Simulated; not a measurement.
# BH4F: molecular dynamics (part 1 of 3)

The run: molecular dynamics of BH4F. Method and program: RKS PBE/def2-SVP.

It belongs to a series of runs on one base structure; here: dynamics from the highest image of the converged band. Figures and captions count atoms from 1; the log counts them from 0 in places.

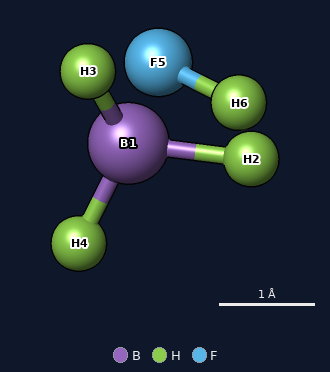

Fig. 1: The starting structure (ball-and-stick view, seen at a tilt; atoms are numbered from 1 in the order of the input). Bond lengths as drawn: B–H 1.21 to 1.31 Å and F–H 1.13 Å.

Input:
```yaml
crystal:
  periodic: [false, false, false]
  atoms:
    - { symbol: B, position_ang: [0.009028, -0.159876, 0.057554] }
    - { symbol: H, position_ang: [0.003408, 0.217523, 1.313986] }
    - { symbol: H, position_ang: [1.065972, 0.123777, -0.458834] }
    - { symbol: H, position_ang: [-1.067684, 0.061558, -0.448392] }
    - { symbol: F, position_ang: [0.058336, -1.743298, 0.573821] }
    - { symbol: H, position_ang: [0.036841, -0.902284, 1.322265] }
basis:
  gaussian: { orbitals: def2-SVP }
hamiltonian:
  xc: pbe
md:
  timestep: 0.5
  n_steps: 200
  ensemble: nve
  temperature: 100.0
  initial_velocities: maxwell_boltzmann
  seed: 2688
```

Command:
```bash
dft run input.yaml --threads 1 --pin off --max-ram 2048MiB --backend cpu --events-out ev --progress --plain --runs-dir out
```

Log:
```
Engine: dft, aarch64-unknown-linux-gnu
Functional definition: PBE
  parameter kappa = 0.804
  parameter beta = 0.06672455060314922
  exchange = pbe_x(kappa = kappa, mu = beta*pi^2/3)
  correlation = pbe_c(beta = beta)
534 factors; their error is unknown
mean field evaluation 1: about -3448.4526 eV, gradient 2.3e1 eV
mean field evaluation 2: about -3448.6208 eV, gradient 2.3e1 eV
mean field evaluation 4: about -3450.1488 eV, gradient 2.5e0 eV
mean field evaluation 8: about -3450.1548 eV, gradient 3.3e-2 eV
mean field evaluation 16: about -3450.1342 eV, gradient 2.8e-5 eV
mean field -3450.13424104 eV, -126.7900947734 hartree, gradient 2.8e-5 eV, S^2 0.000000; 0 other end points of the search recorded, 0 dependent functions left out
the calculation of the forces begins
reference -3450.13426718 eV, -126.7900957339 hartree; 9, 9 occupied and 39, 39 virtual orbitals, 534 factors
md step     0: t =     0.00 fs  T =   100.0 K  F+E_penalty+E_count = -3450.13424104 eV  E_kin = 0.051704 eV  conserved = -3450.08253704 eV  (23 SCF iters)
these checks for a lower state are left out or cut short: starts, cluster_reference, orbital_swaps, neighbouring_geometries, increment
534 factors; their error is unknown
mean field -3450.13304532 eV, -126.7900508315 hartree, gradient 1.3e-5 eV, S^2 0.000000; 0 other end points of the search recorded, 0 dependent functions left out
the calculation of the forces begins
reference -3450.13307145 eV, -126.7900517915 hartree; 9, 9 occupied and 39, 39 virtual orbitals, 534 factors
md step     1: t =     0.50 fs  T =    97.7 K  F+E_penalty+E_count = -3450.13304532 eV  E_kin = 0.050517 eV  conserved = -3450.08252852 eV  (27 SCF iters)
[... from here on the SCF iterations and repeated set-up lines of each step are left out, up to the last step ...]
md step     2: t =     1.00 fs  T =    90.7 K  F+E_penalty+E_count = -3450.12936485 eV  E_kin = 0.046878 eV  conserved = -3450.08248657 eV  (27 SCF iters)
md step     3: t =     1.50 fs  T =    80.2 K  F+E_penalty+E_count = -3450.12389537 eV  E_kin = 0.041477 eV  conserved = -3450.08241861 eV  (27 SCF iters)
md step     4: t =     2.00 fs  T =    68.5 K  F+E_penalty+E_count = -3450.11773260 eV  E_kin = 0.035392 eV  conserved = -3450.08234034 eV  (27 SCF iters)
md step     5: t =     2.50 fs  T =    57.7 K  F+E_penalty+E_count = -3450.11212427 eV  E_kin = 0.029852 eV  conserved = -3450.08227188 eV  (27 SCF iters)
md step     6: t =     3.00 fs  T =    50.1 K  F+E_penalty+E_count = -3450.10815679 eV  E_kin = 0.025925 eV  conserved = -3450.08223133 eV  (27 SCF iters)
md step     7: t =     3.50 fs  T =    46.9 K  F+E_penalty+E_count = -3450.10647566 eV  E_kin = 0.024247 eV  conserved = -3450.08222831 eV  (27 SCF iters)
md step     8: t =     4.00 fs  T =    48.1 K  F+E_penalty+E_count = -3450.10713727 eV  E_kin = 0.024877 eV  conserved = -3450.08226046 eV  (27 SCF iters)
md step     9: t =     4.50 fs  T =    52.9 K  F+E_penalty+E_count = -3450.10964341 eV  E_kin = 0.027328 eV  conserved = -3450.08231505 eV  (27 SCF iters)
md step    10: t =     5.00 fs  T =    59.5 K  F+E_penalty+E_count = -3450.11313598 eV  E_kin = 0.030762 eV  conserved = -3450.08237435 eV  (27 SCF iters)
md step    11: t =     5.50 fs  T =    66.2 K  F+E_penalty+E_count = -3450.11667101 eV  E_kin = 0.034249 eV  conserved = -3450.08242202 eV  (27 SCF iters)
md step    12: t =     6.00 fs  T =    71.6 K  F+E_penalty+E_count = -3450.11947461 eV  E_kin = 0.037027 eV  conserved = -3450.08244775 eV  (27 SCF iters)
md step    13: t =     6.50 fs  T =    74.8 K  F+E_penalty+E_count = -3450.12110982 eV  E_kin = 0.038661 eV  conserved = -3450.08244857 eV  (27 SCF iters)
md step    14: t =     7.00 fs  T =    75.6 K  F+E_penalty+E_count = -3450.12152996 eV  E_kin = 0.039102 eV  conserved = -3450.08242770 eV  (27 SCF iters)
md step    15: t =     7.50 fs  T =    74.7 K  F+E_penalty+E_count = -3450.12103427 eV  E_kin = 0.038642 eV  conserved = -3450.08239209 eV  (27 SCF iters)
md step    16: t =     8.00 fs  T =    73.1 K  F+E_penalty+E_count = -3450.12016212 eV  E_kin = 0.037812 eV  conserved = -3450.08234999 eV  (28 SCF iters)
md step    17: t =     8.50 fs  T =    72.1 K  F+E_penalty+E_count = -3450.11956279 eV  E_kin = 0.037254 eV  conserved = -3450.08230924 eV  (23 SCF iters)
md step    18: t =     9.00 fs  T =    72.7 K  F+E_penalty+E_count = -3450.11986874 eV  E_kin = 0.037592 eV  conserved = -3450.08227661 eV  (27 SCF iters)
md step    19: t =     9.50 fs  T =    76.1 K  F+E_penalty+E_count = -3450.12158718 eV  E_kin = 0.039330 eV  conserved = -3450.08225702 eV  (27 SCF iters)
md step    20: t =    10.00 fs  T =    82.7 K  F+E_penalty+E_count = -3450.12501906 eV  E_kin = 0.042766 eV  conserved = -3450.08225354 eV  (28 SCF iters)
md step    21: t =    10.50 fs  T =    92.7 K  F+E_penalty+E_count = -3450.13020873 eV  E_kin = 0.047941 eV  conserved = -3450.08226743 eV  (27 SCF iters)
md step    22: t =    11.00 fs  T =   105.7 K  F+E_penalty+E_count = -3450.13692733 eV  E_kin = 0.054630 eV  conserved = -3450.08229755 eV  (27 SCF iters)
md step    23: t =    11.50 fs  T =   120.6 K  F+E_penalty+E_count = -3450.14469512 eV  E_kin = 0.062355 eV  conserved = -3450.08234021 eV  (27 SCF iters)
md step    24: t =    12.00 fs  T =   136.3 K  F+E_penalty+E_count = -3450.15284528 eV  E_kin = 0.070456 eV  conserved = -3450.08238890 eV  (28 SCF iters)
md step    25: t =    12.50 fs  T =   151.2 K  F+E_penalty+E_count = -3450.16063000 eV  E_kin = 0.078195 eV  conserved = -3450.08243512 eV  (28 SCF iters)
md step    26: t =    13.00 fs  T =   164.2 K  F+E_penalty+E_count = -3450.16735936 eV  E_kin = 0.084890 eV  conserved = -3450.08246919 eV  (28 SCF iters)
md step    27: t =    13.50 fs  T =   174.2 K  F+E_penalty+E_count = -3450.17255420 eV  E_kin = 0.090072 eV  conserved = -3450.08248236 eV  (28 SCF iters)
md step    28: t =    14.00 fs  T =   181.1 K  F+E_penalty+E_count = -3450.17608074 eV  E_kin = 0.093611 eV  conserved = -3450.08246930 eV  (28 SCF iters)
md step    29: t =    14.50 fs  T =   185.3 K  F+E_penalty+E_count = -3450.17822705 eV  E_kin = 0.095796 eV  conserved = -3450.08243058 eV  (28 SCF iters)
md step    30: t =    15.00 fs  T =   188.2 K  F+E_penalty+E_count = -3450.17968363 eV  E_kin = 0.097309 eV  conserved = -3450.08237428 eV  (28 SCF iters)
md step    31: t =    15.50 fs  T =   191.6 K  F+E_penalty+E_count = -3450.18140622 eV  E_kin = 0.099091 eV  conserved = -3450.08231557 eV  (28 SCF iters)
md step    32: t =    16.00 fs  T =   197.5 K  F+E_penalty+E_count = -3450.18436935 eV  E_kin = 0.102096 eV  conserved = -3450.08227378 eV  (28 SCF iters)
md step    33: t =    16.50 fs  T =   206.9 K  F+E_penalty+E_count = -3450.18926041 eV  E_kin = 0.106994 eV  conserved = -3450.08226659 eV  (28 SCF iters)
md step    34: t =    17.00 fs  T =   220.3 K  F+E_penalty+E_count = -3450.19620632 eV  E_kin = 0.113904 eV  conserved = -3450.08230255 eV  (22 SCF iters)
md step    35: t =    17.50 fs  T =   236.5 K  F+E_penalty+E_count = -3450.20464808 eV  E_kin = 0.122273 eV  conserved = -3450.08237507 eV  (26 SCF iters)
md step    36: t =    18.00 fs  T =   253.3 K  F+E_penalty+E_count = -3450.21345140 eV  E_kin = 0.130989 eV  conserved = -3450.08246236 eV  (28 SCF iters)
md step    37: t =    18.50 fs  T =   268.3 K  F+E_penalty+E_count = -3450.22125131 eV  E_kin = 0.138717 eV  conserved = -3450.08253456 eV  (27 SCF iters)
md step    38: t =    19.00 fs  T =   279.2 K  F+E_penalty+E_count = -3450.22691494 eV  E_kin = 0.144348 eV  conserved = -3450.08256672 eV  (27 SCF iters)
md step    39: t =    19.50 fs  T =   285.1 K  F+E_penalty+E_count = -3450.22993278 eV  E_kin = 0.147384 eV  conserved = -3450.08254858 eV  (28 SCF iters)
md step    40: t =    20.00 fs  T =   286.4 K  F+E_penalty+E_count = -3450.23058296 eV  E_kin = 0.148095 eV  conserved = -3450.08248775 eV  (28 SCF iters)
md step    41: t =    20.50 fs  T =   285.1 K  F+E_penalty+E_count = -3450.22981707 eV  E_kin = 0.147412 eV  conserved = -3450.08240541 eV  (28 SCF iters)
md step    42: t =    21.00 fs  T =   283.5 K  F+E_penalty+E_count = -3450.22893190 eV  E_kin = 0.146604 eV  conserved = -3450.08232769 eV  (26 SCF iters)
md step    43: t =    21.50 fs  T =   284.1 K  F+E_penalty+E_count = -3450.22915655 eV  E_kin = 0.146879 eV  conserved = -3450.08227777 eV  (26 SCF iters)
md step    44: t =    22.00 fs  T =   288.2 K  F+E_penalty+E_count = -3450.23128474 eV  E_kin = 0.149015 eV  conserved = -3450.08226954 eV  (26 SCF iters)
md step    45: t =    22.50 fs  T =   296.2 K  F+E_penalty+E_count = -3450.23545044 eV  E_kin = 0.153146 eV  conserved = -3450.08230482 eV  (26 SCF iters)
md step    46: t =    23.00 fs  T =   307.0 K  F+E_penalty+E_count = -3450.24109860 eV  E_kin = 0.158726 eV  conserved = -3450.08237247 eV  (26 SCF iters)
md step    47: t =    23.50 fs  T =   318.6 K  F+E_penalty+E_count = -3450.24716368 eV  E_kin = 0.164713 eV  conserved = -3450.08245035 eV  (27 SCF iters)
md step    48: t =    24.00 fs  T =   328.6 K  F+E_penalty+E_count = -3450.25242192 eV  E_kin = 0.169911 eV  conserved = -3450.08251084 eV  (26 SCF iters)
md step    49: t =    24.50 fs  T =   335.4 K  F+E_penalty+E_count = -3450.25592312 eV  E_kin = 0.173392 eV  conserved = -3450.08253132 eV  (26 SCF iters)
md step    50: t =    25.00 fs  T =   338.1 K  F+E_penalty+E_count = -3450.25734047 eV  E_kin = 0.174835 eV  conserved = -3450.08250524 eV  (25 SCF iters)
md step    51: t =    25.50 fs  T =   337.7 K  F+E_penalty+E_count = -3450.25706200 eV  E_kin = 0.174613 eV  conserved = -3450.08244939 eV  (23 SCF iters)
md step    52: t =    26.00 fs  T =   335.6 K  F+E_penalty+E_count = -3450.25593403 eV  E_kin = 0.173538 eV  conserved = -3450.08239604 eV  (25 SCF iters)
md step    53: t =    26.50 fs  T =   333.4 K  F+E_penalty+E_count = -3450.25477489 eV  E_kin = 0.172402 eV  conserved = -3450.08237327 eV  (26 SCF iters)
md step    54: t =    27.00 fs  T =   331.8 K  F+E_penalty+E_count = -3450.25395525 eV  E_kin = 0.171569 eV  conserved = -3450.08238623 eV  (25 SCF iters)
md step    55: t =    27.50 fs  T =   330.5 K  F+E_penalty+E_count = -3450.25331895 eV  E_kin = 0.170903 eV  conserved = -3450.08241566 eV  (24 SCF iters)
md step    56: t =    28.00 fs  T =   328.9 K  F+E_penalty+E_count = -3450.25246498 eV  E_kin = 0.170030 eV  conserved = -3450.08243491 eV  (25 SCF iters)
md step    57: t =    28.50 fs  T =   326.3 K  F+E_penalty+E_count = -3450.25114396 eV  E_kin = 0.168714 eV  conserved = -3450.08242972 eV  (25 SCF iters)
md step    58: t =    29.00 fs  T =   323.1 K  F+E_penalty+E_count = -3450.24947585 eV  E_kin = 0.167070 eV  conserved = -3450.08240544 eV  (25 SCF iters)
md step    59: t =    29.50 fs  T =   320.1 K  F+E_penalty+E_count = -3450.24787358 eV  E_kin = 0.165494 eV  conserved = -3450.08237967 eV  (25 SCF iters)
md step    60: t =    30.00 fs  T =   318.0 K  F+E_penalty+E_count = -3450.24677131 eV  E_kin = 0.164401 eV  conserved = -3450.08237030 eV  (25 SCF iters)
md step    61: t =    30.50 fs  T =   317.1 K  F+E_penalty+E_count = -3450.24634118 eV  E_kin = 0.163955 eV  conserved = -3450.08238640 eV  (24 SCF iters)
md step    62: t =    31.00 fs  T =   317.0 K  F+E_penalty+E_count = -3450.24634110 eV  E_kin = 0.163915 eV  conserved = -3450.08242563 eV  (24 SCF iters)
md step    63: t =    31.50 fs  T =   316.6 K  F+E_penalty+E_count = -3450.24614486 eV  E_kin = 0.163669 eV  conserved = -3450.08247555 eV  (24 SCF iters)
md step    64: t =    32.00 fs  T =   314.1 K  F+E_penalty+E_count = -3450.24493991 eV  E_kin = 0.162423 eV  conserved = -3450.08251670 eV  (24 SCF iters)
md step    65: t =    32.50 fs  T =   308.5 K  F+E_penalty+E_count = -3450.24204205 eV  E_kin = 0.159514 eV  conserved = -3450.08252758 eV  (24 SCF iters)
md step    66: t =    33.00 fs  T =   299.3 K  F+E_penalty+E_count = -3450.23724055 eV  E_kin = 0.154748 eV  conserved = -3450.08249299 eV  (24 SCF iters)
md step    67: t =    33.50 fs  T =   287.4 K  F+E_penalty+E_count = -3450.23103533 eV  E_kin = 0.148620 eV  conserved = -3450.08241500 eV  (24 SCF iters)
md step    68: t =    34.00 fs  T =   275.2 K  F+E_penalty+E_count = -3450.22459757 eV  E_kin = 0.142278 eV  conserved = -3450.08231979 eV  (24 SCF iters)
md step    69: t =    34.50 fs  T =   265.2 K  F+E_penalty+E_count = -3450.21935950 eV  E_kin = 0.137109 eV  conserved = -3450.08225084 eV  (24 SCF iters)
md step    70: t =    35.00 fs  T =   259.4 K  F+E_penalty+E_count = -3450.21635294 eV  E_kin = 0.134108 eV  conserved = -3450.08224513 eV  (22 SCF iters)
md step    71: t =    35.50 fs  T =   257.9 K  F+E_penalty+E_count = -3450.21565238 eV  E_kin = 0.133344 eV  conserved = -3450.08230816 eV  (24 SCF iters)
md step    72: t =    36.00 fs  T =   258.9 K  F+E_penalty+E_count = -3450.21629344 eV  E_kin = 0.133885 eV  conserved = -3450.08240819 eV  (24 SCF iters)
md step    73: t =    36.50 fs  T =   259.7 K  F+E_penalty+E_count = -3450.21674948 eV  E_kin = 0.134253 eV  conserved = -3450.08249634 eV  (24 SCF iters)
md step    74: t =    37.00 fs  T =   257.5 K  F+E_penalty+E_count = -3450.21567185 eV  E_kin = 0.133136 eV  conserved = -3450.08253576 eV  (25 SCF iters)
md step    75: t =    37.50 fs  T =   251.3 K  F+E_penalty+E_count = -3450.21246022 eV  E_kin = 0.129943 eV  conserved = -3450.08251767 eV  (24 SCF iters)
md step    76: t =    38.00 fs  T =   241.7 K  F+E_penalty+E_count = -3450.20740715 eV  E_kin = 0.124948 eV  conserved = -3450.08245924 eV  (24 SCF iters)
md step    77: t =    38.50 fs  T =   230.3 K  F+E_penalty+E_count = -3450.20144203 eV  E_kin = 0.119053 eV  conserved = -3450.08238938 eV  (25 SCF iters)
md step    78: t =    39.00 fs  T =   219.2 K  F+E_penalty+E_count = -3450.19567904 eV  E_kin = 0.113344 eV  conserved = -3450.08233536 eV  (25 SCF iters)
md step    79: t =    39.50 fs  T =   210.2 K  F+E_penalty+E_count = -3450.19098462 eV  E_kin = 0.108671 eV  conserved = -3450.08231374 eV  (25 SCF iters)
md step    80: t =    40.00 fs  T =   203.8 K  F+E_penalty+E_count = -3450.18770932 eV  E_kin = 0.105382 eV  conserved = -3450.08232719 eV  (25 SCF iters)
md step    81: t =    40.50 fs  T =   199.8 K  F+E_penalty+E_count = -3450.18564450 eV  E_kin = 0.103280 eV  conserved = -3450.08236475 eV  (25 SCF iters)
md step    82: t =    41.00 fs  T =   196.9 K  F+E_penalty+E_count = -3450.18420095 eV  E_kin = 0.101796 eV  conserved = -3450.08240539 eV  (25 SCF iters)
md step    83: t =    41.50 fs  T =   194.0 K  F+E_penalty+E_count = -3450.18274438 eV  E_kin = 0.100318 eV  conserved = -3450.08242665 eV  (24 SCF iters)
md step    84: t =    42.00 fs  T =   190.6 K  F+E_penalty+E_count = -3450.18094624 eV  E_kin = 0.098529 eV  conserved = -3450.08241694 eV  (24 SCF iters)
md step    85: t =    42.50 fs  T =   186.8 K  F+E_penalty+E_count = -3450.17895355 eV  E_kin = 0.096567 eV  conserved = -3450.08238648 eV  (25 SCF iters)
md step    86: t =    43.00 fs  T =   183.5 K  F+E_penalty+E_count = -3450.17722442 eV  E_kin = 0.094860 eV  conserved = -3450.08236464 eV  (25 SCF iters)
md step    87: t =    43.50 fs  T =   181.2 K  F+E_penalty+E_count = -3450.17608015 eV  E_kin = 0.093700 eV  conserved = -3450.08238006 eV  (25 SCF iters)
md step    88: t =    44.00 fs  T =   179.6 K  F+E_penalty+E_count = -3450.17527776 eV  E_kin = 0.092842 eV  conserved = -3450.08243551 eV  (22 SCF iters)
md step    89: t =    44.50 fs  T =   176.9 K  F+E_penalty+E_count = -3450.17397005 eV  E_kin = 0.091468 eV  conserved = -3450.08250158 eV  (25 SCF iters)
md step    90: t =    45.00 fs  T =   171.4 K  F+E_penalty+E_count = -3450.17115110 eV  E_kin = 0.088616 eV  conserved = -3450.08253508 eV  (25 SCF iters)
md step    91: t =    45.50 fs  T =   162.1 K  F+E_penalty+E_count = -3450.16630508 eV  E_kin = 0.083795 eV  conserved = -3450.08250969 eV  (24 SCF iters)
md step    92: t =    46.00 fs  T =   149.7 K  F+E_penalty+E_count = -3450.15981511 eV  E_kin = 0.077384 eV  conserved = -3450.08243112 eV  (25 SCF iters)
```

The PBE/def2-SVP dynamics run behind this (6 atoms in its input) took 2.3 min (wall time) on one thread of Arm Neoverse V1, with a peak memory of 0.085 GiB. The host was shared, and the program was a development build.
